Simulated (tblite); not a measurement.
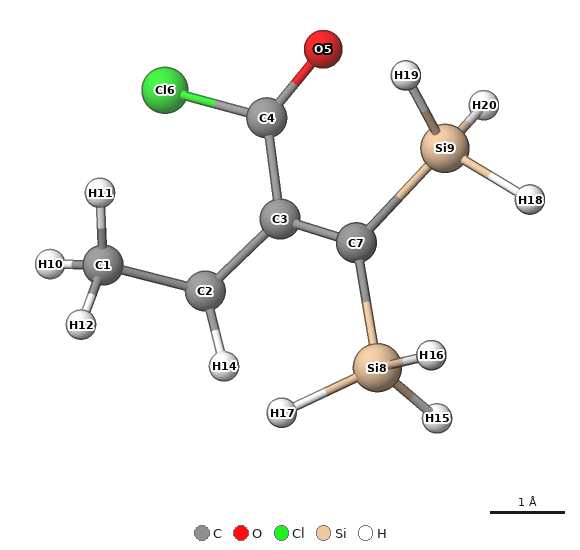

Starting structure of C5H11ClOSi2. A ball-and-stick model, seen from a free direction.

Computed with GFN2-xTB geometry optimisation, gas phase (tblite 0.8.0).

```xyz
20

C     2.5001   -0.2080   -0.5609
C     1.2838   -0.8909    0.0172
C     0.2323    0.0500    0.4556
C     0.6018    1.0420    1.4664
O    -0.1658    1.8904    1.9439
Cl    2.2466    1.0174    2.1067
C    -1.0045    0.0365   -0.0530
Si   -1.5356   -1.1682   -1.3300
Si   -2.2361    1.2459    0.5475
H     3.4325   -0.5221   -0.0812
H     2.4402    0.8940   -0.4848
H     2.5450   -0.5313   -1.6279
H     1.6374   -1.4167    0.9724
H     0.9230   -1.6900   -0.6239
H    -2.0499   -2.3523   -0.6278
H    -2.6082   -0.4701   -2.0909
H    -0.3786   -1.4518   -2.1737
H    -3.5614    0.8254    0.0006
H    -1.9541    2.6232    0.1378
H    -2.3536    1.0872    2.0029
```

**Predict the outcome.**

The largest move after the best rigid fit is that of H10, 1.08 Å. Largest moves by element: H 1.08 Å, Cl 0.36 Å, C 0.25 Å, Si 0.13 Å, O 0.12 Å. Among the contacts that change: O5–Si9 2.579 → 2.454 Å, C7–Si9 1.828 → 1.908 Å, C7–Si8 1.834 → 1.895 Å, C2–H13 1.146 → 1.091 Å. Bond angles that change, for instance: H19–Si9–H20 113.2° → 118.3°, C2–C1–H12 105.5° → 110.4°, C3–C2–H14 114.0° → 109.2°. Among other motions, groups turn about C1–C2 by about 50°, C7–Si8 by about 20°. After 130 geometry steps the energy has fallen by 61.3 kJ/mol.

Final geometry:

```xyz
20

C     2.3618   -0.2869   -0.7360
C     1.3739   -0.9205    0.2448
C     0.2698    0.0377    0.5918
C     0.5024    1.0465    1.6072
O    -0.2831    1.8905    1.9470
Cl    2.0687    1.0230    2.4165
C    -0.9439    0.0672    0.0011
Si   -1.4031   -1.1900   -1.3409
Si   -2.2240    1.3762    0.5365
H     3.1382   -1.0013   -0.9987
H     2.8332    0.5869   -0.2934
H     1.8492    0.0207   -1.6448
H     1.9066   -1.2167    1.1498
H     0.9442   -1.8159   -0.2057
H    -1.4699   -2.5183   -0.7218
H    -2.6984   -0.8378   -1.9130
H    -0.3950   -1.1882   -2.4054
H    -3.3981    1.0668   -0.3030
H    -1.7913    2.7142    0.1498
H    -2.6462    1.1565    1.9151
```

The end point in the same view:

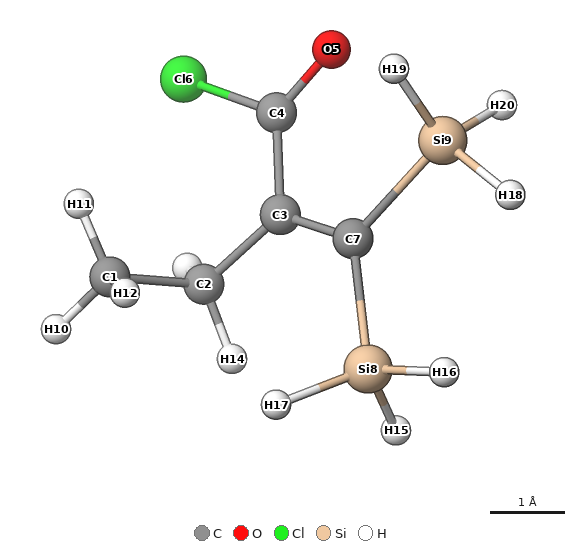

Timing: the GFN2-xTB geometry optimisation behind this (20 atoms in its input) took 1.4 s of wall time on one thread of Arm Neoverse V1, with a peak memory of 0.18 GiB. The host was shared, so the time is rough.
